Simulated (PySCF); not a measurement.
# C₅H₁₄AlN: a tour of settings, part 2 of 2

PySCF 2.14.0. Atoms count from 0. The steps go on from the part before.

## Step 4: NMR shieldings: PBE0/3-21G

What the job is given:

```
{"job": {"kind": "nmr", "xc": "PBE0", "basis": "3-21G", "pop": false}, "charge": 0, "multiplicity": 1}
C      3.484579    -0.168379     0.365966
C      2.050716    -0.396265    -0.103401
C      1.291441     0.930961    -0.289607
Al    -0.612060     0.724595    -0.870789
N     -1.942026    -0.000521     0.102983
C     -1.861269    -0.545357     1.443811
C     -3.281722    -0.081798    -0.449350
H      4.029330     0.438277    -0.355336
H      3.495676     0.349417     1.323458
H      4.008918    -1.115005     0.482746
H      1.528650    -1.022016     0.626440
H      2.063150    -0.945700    -1.049048
H      1.377971     1.500614     0.649488
H      1.826755     1.532442    -1.041224
H     -1.069659     1.177129    -2.272947
H     -2.141497    -1.606041     1.460713
H     -0.837192    -0.448743     1.806630
H     -2.528159    -0.010202     2.131402
H     -3.626341    -1.120937    -0.513538
H     -3.265917     0.346063    -1.455409
H     -4.000267     0.478407     0.161245
```

Level: GIAO PBE0/3-21G NMR shielding, non-relativistic, gas phase.

Log:

```text
coarse grid: 16800 points
cycle   1  E = -492.9455755941  dE =  2.927e-02  |g| = 4.466e-01  |ddm| = 3.874e+00
cycle   2  E = -492.9017708258  dE =  4.380e-02  |g| = 6.181e-01  |ddm| = 1.129e+00
cycle   3  E = -492.9963075910  dE = -9.454e-02  |g| = 1.134e-01  |ddm| = 6.606e-01
cycle   4  E = -492.9992270365  dE = -2.919e-03  |g| = 2.581e-02  |ddm| = 1.233e-01
cycle   5  E = -492.9993901362  dE = -1.631e-04  |g| = 4.748e-03  |ddm| = 3.253e-02
cycle   6  E = -492.9993964001  dE = -6.264e-06  |g| = 1.408e-03  |ddm| = 6.598e-03
final grid: 154136 points
cycle   7  E = -493.0214735724  dE = -2.848e-05  |g| = 7.466e-03  |ddm| = 1.968e-02
cycle   8  E = -493.0214671785  dE =  6.394e-06  |g| = 9.025e-03  |ddm| = 1.707e-02
cycle   9  E = -493.0214878985  dE = -2.072e-05  |g| = 1.286e-03  |ddm| = 9.700e-03
cycle  10  E = -493.0214882729  dE = -3.744e-07  |g| = 1.426e-04  |ddm| = 1.152e-03
cycle  11  E = -493.0214882778  dE = -4.894e-09  |g| = 6.341e-05  |ddm| = 2.543e-04
cycle  12  E = -493.0214882788  dE = -1.035e-09  |g| = 1.782e-05  |ddm| = 8.521e-05
cycle  13  E = -493.0214882789  dE = -8.561e-11  |g| = 1.867e-06  |ddm| = 2.528e-05
converged SCF energy = -493.0214882789

GIAO shielding tensors (ppm)
atom      isotropic    diamagn.    paramagn.     s11        s22        s33       span
  0 C      188.103     245.560     -57.458    174.254    181.177    208.878     34.624
  1 C      188.600     241.067     -52.467    179.958    187.592    198.248     18.290
  2 C      194.462     244.786     -50.324    180.766    189.365    213.255     32.489
  3 Al     443.274     793.036    -349.762    406.385    441.232    482.204     75.819
  4 N      195.997     315.638    -119.641     98.525    237.227    252.237    153.712
  5 C      168.848     245.569     -76.721    147.099    156.856    202.589     55.490
  6 C      167.799     242.644     -74.844    146.664    152.432    204.302     57.638
  7 H       32.070      30.801       1.269     28.045     30.157     38.007      9.962
  8 H       32.104      29.267       2.837     28.151     30.582     37.578      9.427
  9 H       31.810      30.014       1.796     26.792     29.017     39.622     12.830
 10 H       31.584      29.830       1.754     24.758     32.581     37.413     12.655
 11 H       31.601      31.733      -0.132     25.930     31.603     37.270     11.339
 12 H       32.515      31.240       1.275     28.596     31.511     37.439      8.844
 13 H       32.436      32.566      -0.130     27.711     31.204     38.394     10.682
 14 H       27.562      31.371      -3.809     23.851     26.284     32.552      8.701
 15 H       30.318      30.762      -0.443     26.674     27.688     36.593      9.918
 16 H       29.505      30.067      -0.562     23.496     30.635     34.384     10.888
 17 H       30.325      31.245      -0.919     26.405     27.755     36.816     10.411
 18 H       30.329      29.284       1.045     25.928     28.016     37.042     11.114
 19 H       29.198      29.011       0.187     23.478     28.995     35.120     11.641
 20 H       30.344      29.773       0.571     25.932     27.964     37.134     11.202
```

It took 28 s on 1 thread, shared host.

Key values: δ C5 41.2, C0 21.4, C1 20.9, C2 15.0, H14 5.71, H15 3.27 ppm (means over like atoms).

## Step 5: Shielding tensors: BLYP/6-31G

The job, as its differences from that of step 4:

```diff
@@ -1,2 +1,2 @@
-{"job": {"kind": "nmr", "xc": "PBE0", "basis": "3-21G", "pop": false}, "charge": 0, "multiplicity": 1}
+{"job": {"kind": "nmr", "xc": "BLYP", "basis": "6-31G", "pop": false, "scf": {"guess": "1e", "max_cycle": 64}}, "charge": 0, "multiplicity": 1}
 C      3.484579    -0.168379     0.365966
```

With the program's defaults for keys left out, this is: GIAO BLYP/6-31G NMR shielding, non-relativistic, gas phase.

Log:

```text
final grid: 154136 points
cycle   1  E = -337.5866606888  dE =  1.052e+02  |g| = 8.711e+00  |ddm| = 1.255e+02
cycle   2  E = -376.6413293853  dE = -3.905e+01  |g| = 7.038e+00  |ddm| = 1.321e+02
cycle   3  E = -431.7046162720  dE = -5.506e+01  |g| = 7.899e+00  |ddm| = 6.457e+01
cycle   4  E = -445.2089073683  dE = -1.350e+01  |g| = 7.773e+00  |ddm| = 5.024e+01
cycle   5  E = -480.7759381383  dE = -3.557e+01  |g| = 5.905e+00  |ddm| = 3.579e+01
cycle   6  E = -495.3343710166  dE = -1.456e+01  |g| = 1.448e+00  |ddm| = 1.728e+01
cycle   7  E = -493.9662985009  dE =  1.368e+00  |g| = 2.294e+00  |ddm| = 4.681e+00
cycle   8  E = -495.7021519452  dE = -1.736e+00  |g| = 8.044e-01  |ddm| = 4.106e+00
cycle   9  E = -495.4683661142  dE =  2.338e-01  |g| = 1.151e+00  |ddm| = 1.608e+00
cycle  10  E = -495.7739993417  dE = -3.056e-01  |g| = 6.423e-01  |ddm| = 8.716e-01
cycle  11  E = -495.8733137991  dE = -9.931e-02  |g| = 2.753e-01  |ddm| = 7.326e-01
cycle  12  E = -495.8991350100  dE = -2.582e-02  |g| = 1.002e-01  |ddm| = 4.572e-01
cycle  13  E = -495.9014960103  dE = -2.361e-03  |g| = 3.648e-02  |ddm| = 1.448e-01
cycle  14  E = -495.9018861949  dE = -3.902e-04  |g| = 1.349e-02  |ddm| = 5.104e-02
cycle  15  E = -495.9019418661  dE = -5.567e-05  |g| = 2.810e-03  |ddm| = 2.001e-02
cycle  16  E = -495.9019441900  dE = -2.324e-06  |g| = 1.005e-03  |ddm| = 5.820e-03
cycle  17  E = -495.9019444467  dE = -2.567e-07  |g| = 3.070e-04  |ddm| = 1.406e-03
cycle  18  E = -495.9019444714  dE = -2.472e-08  |g| = 8.891e-05  |ddm| = 4.034e-04
cycle  19  E = -495.9019444739  dE = -2.424e-09  |g| = 1.750e-05  |ddm| = 1.161e-04
cycle  20  E = -495.9019444740  dE = -1.057e-10  |g| = 3.307e-06  |ddm| = 2.660e-05
converged SCF energy = -495.9019444740

GIAO shielding tensors (ppm)
atom      isotropic    diamagn.    paramagn.     s11        s22        s33       span
  0 C      169.848     243.744     -73.896    154.714    162.392    192.439     37.724
  1 C      168.384     242.785     -74.402    159.894    168.031    177.226     17.332
  2 C      171.449     244.702     -73.254    153.657    167.692    192.998     39.341
  3 Al     396.324     799.119    -402.795    348.401    395.694    444.876     96.475
  4 N      151.232     324.010    -172.778     29.535    202.562    221.598    192.062
  5 C      149.512     244.398     -94.886    125.718    136.801    186.018     60.300
  6 C      147.998     241.481     -93.483    125.392    130.739    187.862     62.470
  7 H       31.918      29.688       2.230     28.462     30.200     37.093      8.631
  8 H       31.946      29.694       2.251     28.596     30.569     36.672      8.075
  9 H       31.620      28.978       2.642     27.224     29.173     38.463     11.240
 10 H       31.287      31.805      -0.519     25.256     32.328     36.276     11.020
 11 H       31.276      31.567      -0.292     26.297     31.476     36.053      9.756
 12 H       32.152      31.720       0.432     28.769     31.515     36.171      7.402
 13 H       32.154      31.648       0.507     28.075     31.168     37.219      9.144
 14 H       27.608      32.090      -4.482     24.086     26.272     32.466      8.380
 15 H       30.107      30.586      -0.479     26.755     27.797     35.770      9.015
 16 H       29.419      31.457      -2.038     24.171     30.507     33.580      9.409
 17 H       30.113      30.494      -0.381     26.621     27.733     35.987      9.366
 18 H       30.116      28.962       1.153     26.145     27.996     36.206     10.061
 19 H       29.083      29.452      -0.369     24.054     29.005     34.191     10.136
 20 H       30.131      28.942       1.189     26.146     27.960     36.288     10.142
```

Wall time 76 s (1 thread, shared host).

Despite a poor start guess, the SCF converged in 20 cycles.

In short: δ C5 44.1, C1 24.4, C0 23.0, C2 21.4, H14 5.47, H15 3.25 ppm (means over like atoms).

## Step 6: Nuclear shieldings: PBE0/pcSseg-0

The job, as its differences from that of step 5:

```diff
@@ -1,2 +1,2 @@
-{"job": {"kind": "nmr", "xc": "BLYP", "basis": "6-31G", "pop": false, "scf": {"guess": "1e", "max_cycle": 64}}, "charge": 0, "multiplicity": 1}
+{"job": {"kind": "nmr", "xc": "PBE0", "basis": "pcSseg-0", "pop": true, "scf": {"conv": 1e-07}}, "charge": 0, "multiplicity": 1}
 C      3.484579    -0.168379     0.365966
```

Method: GIAO PBE0/pcSseg-0 NMR shielding, non-relativistic, gas phase.

Log:

```text
final grid: 154136 points
cycle   1  E = -494.8488776139  dE =  2.061e-01  |g| = 4.274e-01  |ddm| = 4.170e+00
cycle   2  E = -494.8081552379  dE =  4.072e-02  |g| = 5.981e-01  |ddm| = 1.125e+00
cycle   3  E = -494.8956488476  dE = -8.749e-02  |g| = 9.715e-02  |ddm| = 6.965e-01
cycle   4  E = -494.8976817873  dE = -2.033e-03  |g| = 2.830e-02  |ddm| = 1.214e-01
cycle   5  E = -494.8978760436  dE = -1.943e-04  |g| = 3.974e-03  |ddm| = 3.437e-02
cycle   6  E = -494.8978801294  dE = -4.086e-06  |g| = 1.582e-03  |ddm| = 6.716e-03
cycle   7  E = -494.8978807731  dE = -6.437e-07  |g| = 1.437e-04  |ddm| = 1.832e-03
cycle   8  E = -494.8978807798  dE = -6.725e-09  |g| = 3.246e-05  |ddm| = 2.636e-04
converged SCF energy = -494.8978807798

GIAO shielding tensors (ppm)
atom      isotropic    diamagn.    paramagn.     s11        s22        s33       span
  0 C      171.270     244.347     -73.077    154.497    163.543    195.771     41.275
  1 C      175.290     245.988     -70.698    167.353    173.946    184.571     17.218
  2 C      179.302     251.897     -72.595    164.128    173.358    200.422     36.294
  3 Al     328.241     796.156    -467.916    283.558    326.830    374.335     90.777
  4 N      184.512     327.017    -142.504     75.464    233.839    244.234    168.770
  5 C      150.458     246.403     -95.945    124.909    137.309    189.155     64.245
  6 C      148.542     241.820     -93.278    124.357    130.833    190.437     66.080
  7 H       32.144      29.469       2.674     28.234     30.233     37.963      9.728
  8 H       32.169      28.398       3.771     28.283     30.668     37.555      9.272
  9 H       31.887      28.484       3.403     26.963     29.002     39.697     12.734
 10 H       31.918      30.800       1.117     25.275     33.039     37.439     12.165
 11 H       31.916      32.380      -0.464     26.362     32.063     37.322     10.960
 12 H       32.738      32.971      -0.233     29.103     31.807     37.304      8.201
 13 H       32.693      34.397      -1.704     28.209     31.556     38.315     10.106
 14 H       27.906      31.669      -3.763     23.983     26.827     32.907      8.924
 15 H       30.508      30.708      -0.199     26.935     27.739     36.851      9.915
 16 H       29.713      30.281      -0.568     23.669     30.718     34.751     11.082
 17 H       30.532      31.065      -0.533     26.655     27.879     37.062     10.408
 18 H       30.514      28.611       1.903     26.104     28.133     37.306     11.203
 19 H       29.509      28.710       0.799     24.070     28.883     35.576     11.506
 20 H       30.536      28.983       1.553     26.128     28.089     37.390     11.262
```

Run time: 32 s. Hardware: 1 thread, shared host.

Key values: δ C5 46.3, C0 24.6, C1 20.5, C2 16.5, H14 5.39, H15 3.07 ppm (means over like atoms).

## Step 7: Side by side: NMR shifts

Shifts (ppm) of some atoms, chosen among heavy atoms and hydrogens apart, means over like atoms, with basis size and wall time:

```
          run    C5    C1    C0    C2   H14   H10     N4  functions   time
 OPBE/pcseg-1  45.6  26.5  25.1  20.0  4.82  1.45   87.3        172  2 min
PBE0/pcSseg-1  44.3  22.4  23.4  17.5  4.57  1.46   89.7        196   86 s
   PBE0/3-21G  41.2  20.9  21.4  15.0  5.71  1.68   73.1         95   28 s
   BLYP/6-31G  44.1  24.4  23.0  21.4  5.47  1.80  105.1         95   76 s
PBE0/pcSseg-0  46.3  20.5  24.6  16.5  5.39  1.38   84.6         95   32 s
```

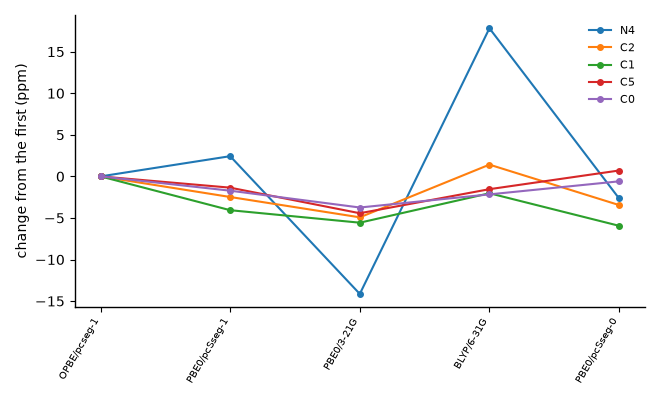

How five of the tabulated atoms move from run to run.

## Step 8: What came out

The summary covers parts 1 to 2.

| quantity | value |
| --- | --- |
| 13C shifts against TMS (OPBE/pcseg-1, means over atoms taken as alike) | 45.6, 26.5, 25.1, 20.0 ppm |
| 1H shifts against TMS (OPBE/pcseg-1, means over atoms taken as alike) | 4.82, 3.12, 1.45, 1.09, 0.59 ppm |
| 15N shifts against NH3 (OPBE/pcseg-1) | 87.3 ppm |
| shieldings of Al (OPBE/pcseg-1) | Al3 352.6 ppm |
| surface potential, least and greatest | -0.63 V and 1.58 V |
| range of the shift of N4 | 73.1 to 105.1 ppm |

Single values in the summary come from the first run of each kind that ended normally (OPBE/pcseg-1), which need not be the best level. At OPBE/pcseg-1: The largest span, 147 ppm, is at N4, where the paramagnetic term is -149 ppm. By nearest atom (OPBE/pcseg-1), the HOMO sits on N4 61 %; Al3 9 % and the LUMO on Al3 43 %; H14 17 %. Among the atoms with a shift in every run: In ppm, N4 moves most: its shift spreads over 32.0 ppm, from 73.1 (PBE0/3-21G) to 105.1 (BLYP/6-31G).
